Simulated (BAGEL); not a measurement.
# HF/STO-3G (density fitting with qzvpp-jkfit) run of CH2FN (SMILES [H]/N=C/F)

Aim: the energy change on altering one bond length of CH2FN at HF/STO-3G (density fitting with qzvpp-jkfit), from 2 runs. 

The calculation is run with BAGEL 1.2.2.

21 further runs of the same task are left out: 21 set aside as unsound or not needed.

### 1 The system as given

CH2FN has 5 atoms, charge 0, and is taken as a singlet. SMILES: `[H]/N=C/F`. The coordinates come from a PBE0-D4/def2-TZVP relaxation.

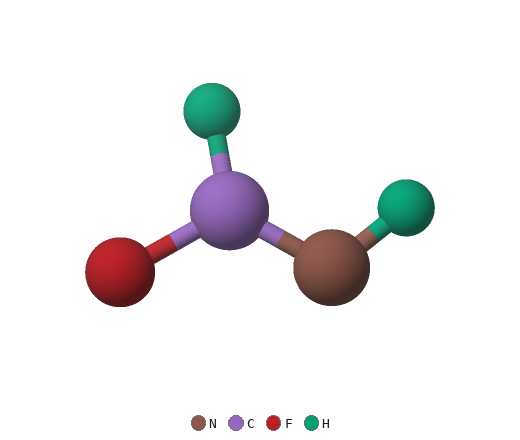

Viewed from a chosen angle; nitrogen brown, carbon purple, fluorine red, hydrogen teal.

### 2 A single-point energy at HF/STO-3G (density fitting with qzvpp-jkfit)

Input file hf.json:

```json
{ "bagel": [

{
  "title": "molecule",
  "basis": "sto-3g",
  "df_basis": "qzvpp-jkfit",
  "angstrom": true,
  "geometry": [
    { "atom": "N", "xyz": [   -0.719900,   -0.454400,   -0.439800 ] },
    { "atom": "C", "xyz": [    0.296500,   -0.034500,    0.137300 ] },
    { "atom": "F", "xyz": [    1.242400,   -0.884800,    0.520800 ] },
    { "atom": "H", "xyz": [   -1.343900,    0.314100,   -0.667300 ] },
    { "atom": "H", "xyz": [    0.574800,    0.986000,    0.407600 ] }
  ]
},
{
  "title": "hf"
},
{
  "title": "print",
  "file": "orbitals.molden",
  "orbitals": true
}

]}
```

Launch:

```bash
BAGEL_NUM_THREADS=1 BAGEL hf.json > hf.out
```

The log of the run:

```text
* using 1 threads per process

  ===============================================================
  ===============================================================

  *** Geometry ***

  { "atom" : "N", "xyz" : [     -1.360414,     -0.858692,     -0.831102 ] },
  { "atom" : "C", "xyz" : [      0.560304,     -0.065196,      0.259459 ] },
  { "atom" : "F", "xyz" : [      2.347796,     -1.672030,      0.984169 ] },
  { "atom" : "H", "xyz" : [     -2.539603,      0.593563,     -1.261014 ] },
  { "atom" : "H", "xyz" : [      1.086215,      1.863270,      0.770252 ] },

  Number of auxiliary basis functions:      265

  Since a DF basis is specified, we compute 2- and 3-index integrals:
    o Being stored without compression. Storage requirement is 0.001 GB

  Number of basis functions:       17
  Number of electrons      :       24

    * METHOD: MOLECULE                             0.04

  *** RHF ***

  === Nuclear Repulsion ===
    68.5575689908

      * DIIS with orbital gradients will be used.

  === RHF iteration (sto-3g) ===
      0       -190.17527465          0.03670870           0.00
      1       -190.26275857          0.01770394           0.00
      2       -190.28515825          0.00256290           0.00
      3       -190.28630861          0.00100153           0.00
      4       -190.28653492          0.00027404           0.00
      5       -190.28655416          0.00003247           0.00
      6       -190.28655439          0.00000977           0.00
      7       -190.28655441          0.00000149           0.00
      8       -190.28655441          0.00000045           0.00
      9       -190.28655441          0.00000015           0.00
     10       -190.28655441          0.00000002           0.00
     11       -190.28655441          0.00000001           0.00
    * SCF iteration converged.

    * Permanent dipole moment:
           (    0.027257,    -0.954869,    -0.104057) a.u.

    * METHOD: HF                                   0.06

    * METHOD: PRINT                                0.00

  ===============================================================
```

Run time: 0.48 s. Hardware: 1 thread of Intel Xeon 6975P-C (Granite Rapids), shared host; peak memory 0.08 GiB.

### 3 The distorted shape at the same level

Input file input.json:

```json
{ "bagel": [

{
  "title": "molecule",
  "basis": "sto-3g",
  "df_basis": "qzvpp-jkfit",
  "angstrom": "true",
  "geometry": [
    { "atom": "N", "xyz": [      -1.939596,      -0.958287,      -1.132329 ] },
    { "atom": "C", "xyz": [       0.296500,      -0.034500,       0.137300 ] },
    { "atom": "F", "xyz": [       1.242400,      -0.884800,       0.520800 ] },
    { "atom": "H", "xyz": [      -2.563596,      -0.189787,      -1.359829 ] },
    { "atom": "H", "xyz": [       0.574800,       0.986000,       0.407600 ] }
  ]
},

{ "title": "hf" },

{ "title": "print", "file": "orbitals.molden", "orbitals": "true" }

]}
```

Launch:

```bash
BAGEL_NUM_THREADS=1 BAGEL input.json > input.out
```

The log of the run:

```text
* using 1 threads per process

  ===============================================================
  ===============================================================

  *** Geometry ***

  { "atom" : "N", "xyz" : [     -3.665305,     -1.810900,     -2.139792 ] },
  { "atom" : "C", "xyz" : [      0.560304,     -0.065196,      0.259459 ] },
  { "atom" : "F", "xyz" : [      2.347796,     -1.672030,      0.984169 ] },
  { "atom" : "H", "xyz" : [     -4.844494,     -0.358645,     -2.569704 ] },
  { "atom" : "H", "xyz" : [      1.086215,      1.863270,      0.770252 ] },

  Number of auxiliary basis functions:      265

  Since a DF basis is specified, we compute 2- and 3-index integrals:
    o Being stored without compression. Storage requirement is 0.001 GB

  Number of basis functions:       17
  Number of electrons      :       24

    * METHOD: MOLECULE                             0.05

  *** RHF ***

  === Nuclear Repulsion ===
    51.1667725106

      * DIIS with orbital gradients will be used.

  === RHF iteration (sto-3g) ===
      0       -189.17892028          0.08761181           0.00
      1       -188.05815439          0.07597816           0.00
      2       -188.80335486          0.08320968           0.00
      3       -189.11689638          0.08300602           0.00
      4       -189.24295506          0.07939266           0.00
      5       -189.38734440          0.07297217           0.00
      6       -189.32791732          0.07226928           0.00
      7       -189.95133274          0.01817622           0.00
      8       -189.98206306          0.01272961           0.00
      9       -190.00265529          0.00747278           0.00
     10       -190.01230128          0.00157888           0.00
     11       -190.01278614          0.00027718           0.00
     12       -190.01280133          0.00012231           0.00
     13       -190.01280454          0.00004115           0.00
     14       -190.01280491          0.00001632           0.00
     15       -190.01280498          0.00000690           0.00
     16       -190.01280499          0.00000474           0.00
     17       -190.01280500          0.00000448           0.00
     18       -190.01280501          0.00000431           0.00
     19       -190.01280506          0.00000355           0.00
     20       -190.01280511          0.00000271           0.00
     21       -190.01280514          0.00000158           0.00
     22       -190.01280515          0.00000067           0.00
     23       -190.01280515          0.00000025           0.00
     24       -190.01280515          0.00000008           0.00
     25       -190.01280515          0.00000004           0.00
     26       -190.01280515          0.00000003           0.00
     27       -190.01280515          0.00000003           0.00
     28       -190.01280515          0.00000003           0.00
     29       -190.01280515          0.00000002           0.00
     30       -190.01280515          0.00000002           0.00
     31       -190.01280515          0.00000001           0.00
     32       -190.01280515          0.00000000           0.00
    * SCF iteration converged.

    * Permanent dipole moment:
           (   -0.184700,    -0.745284,    -0.187672) a.u.

    * METHOD: HF                                   0.11

    * METHOD: PRINT                                0.00

  ===============================================================
```

Run time: 0.58 s. Hardware: 1 thread of Intel Xeon 6975P-C (Granite Rapids), shared host; peak memory 0.08 GiB.

### 4 Outcome

At HF/STO-3G (density fitting with qzvpp-jkfit):

| quantity | value |
| --- | --- |
| first shape: total energy | -190.28655 Eh |
| first shape: dipole moment | 2.44 D |
| first shape: HOMO energy | -10.07 eV |
| first shape: LUMO energy | 8.16 eV |
| first shape: HOMO–LUMO gap | 18.23 eV |
| distorted shape: total energy | -190.01281 Eh |
| distorted shape: dipole moment | 2.01 D |
| distorted shape: HOMO energy | -8.24 eV |
| distorted shape: LUMO energy | 6.17 eV |
| distorted shape: HOMO–LUMO gap | 14.40 eV |
| energy change with the N1–C2 bond stretched from 1.242 to 2.732 Å | 7.449 eV |

What this shows: With the N1–C2 bond stretched from 1.242 to 2.732 Å the energy rises by 7.45 eV (719 kJ/mol). The first shape isn't relaxed at this level, so the change isn't measured from a minimum. A restricted reference can't describe the breaking bond well at this length. The minimal basis adds a large error of its own.
